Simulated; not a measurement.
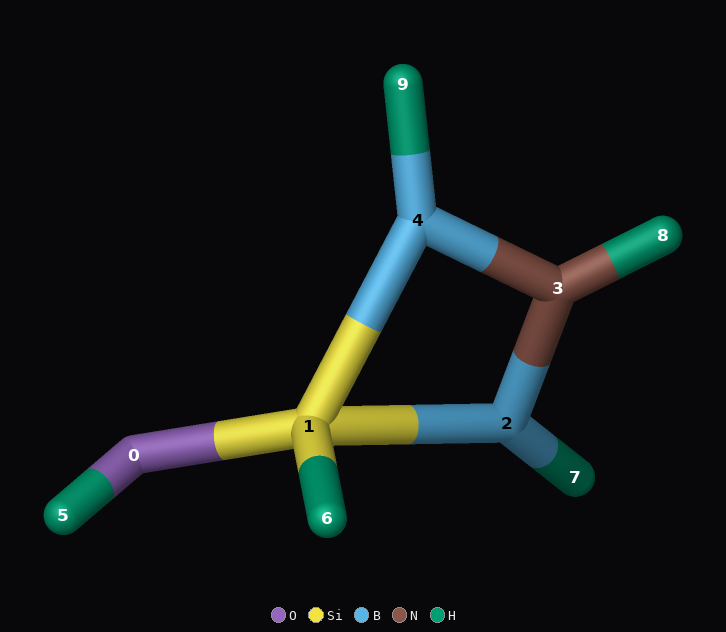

The structure as it stands in the input. Atoms are numbered from 0, in the order of the input.

Input:

```yaml
crystal:
  periodic: [false, false, false]
  atoms:
    - {symbol: O, position_ang: [-0.561935, 0.712232, 2.225398]}
    - {symbol: Si, position_ang: [0.277322, 0.385714, 0.838557]}
    - {symbol: B, position_ang: [0.110706, -1.317293, -0.220323]}
    - {symbol: N, position_ang: [0.056769, -0.567366, -1.437852]}
    - {symbol: B, position_ang: [-0.391057, 0.729083, -1.029666]}
    - {symbol: H, position_ang: [-0.096527, 1.186086, 2.914487]}
    - {symbol: H, position_ang: [1.701491, 0.802926, 0.999429]}
    - {symbol: H, position_ang: [-0.042591, -2.501496, -0.170350]}
    - {symbol: H, position_ang: [0.043885, -0.942687, -2.378038]}
    - {symbol: H, position_ang: [-1.014963, 1.461503, -1.738843]}
basis:
  gaussian: {orbitals: def2-SVP}
hamiltonian: {xc: {name: BLYP}}
md: {timestep: 1 fs, n_steps: 20, ensemble: nvt_langevin, temperature: 500, initial_velocities: maxwell_boltzmann, friction: 0.01, seed: 705}
```

It was started with:

```sh
dft run in.yaml --threads 2 --pin off --events-out ev --progress --plain --max-ram 4352MiB
```

What the program printed (its end):

```
mean field -12841.58581154 eV, -471.9195742347 hartree, gradient 1.4e-5 eV, S^2 0.000000; 1 other end points of the search recorded, 0 dependent functions left out
the calculation of the forces begins
reference -12841.58617569 eV, -471.9195876169 hartree; 22, 22 occupied and 77, 77 virtual orbitals, 1109 factors
md step    20: t =    20.00 fs  T =   340.4 K  F+E_penalty+E_count = -12841.58581154 eV  E_kin = 0.440037 eV  (30 SCF iters)
Total energy: -12841.58617569 eV, -471.9195876169 hartree
Atom 0 at    -0.729966     0.559173     2.204100 Å, force     0.999034     0.302173    -0.607591 eV/Å
Atom 1 at     0.333513     0.433027     0.824870 Å, force    -0.991589     0.084325     0.620705 eV/Å
Atom 2 at     0.149123    -1.282239    -0.186229 Å, force    -0.055298    -0.355788    -0.852907 eV/Å
Atom 3 at     0.015283    -0.577962    -1.463841 Å, force    -0.193544     1.516998     1.489231 eV/Å
Atom 4 at    -0.365497     0.792368    -1.053724 Å, force     0.321678    -0.635739    -0.631134 eV/Å
Atom 5 at    -0.223777     0.536982     3.039419 Å, force    -0.127585     0.022815     0.068348 eV/Å
Atom 6 at     1.707627     1.042705     0.941941 Å, force    -0.019514    -0.066807     0.353780 eV/Å
Atom 7 at    -0.077232    -2.473287    -0.070431 Å, force     0.134473     0.080061     0.014105 eV/Å
Atom 8 at    -0.036966    -0.905020    -2.413876 Å, force    -0.067331    -0.601190    -0.812280 eV/Å
Atom 9 at    -0.861990     1.603067    -1.839757 Å, force    -0.000323    -0.346848     0.357743 eV/Å
Dipole moment:     0.233113    -0.129811    -0.146051 e Å
```

Self-consistency was reached.

Timing: the run behind this (10 atoms in its input) took 33 s on 2 threads of Arm Neoverse V2. The host was shared, so the time is rough. The program was a development build.
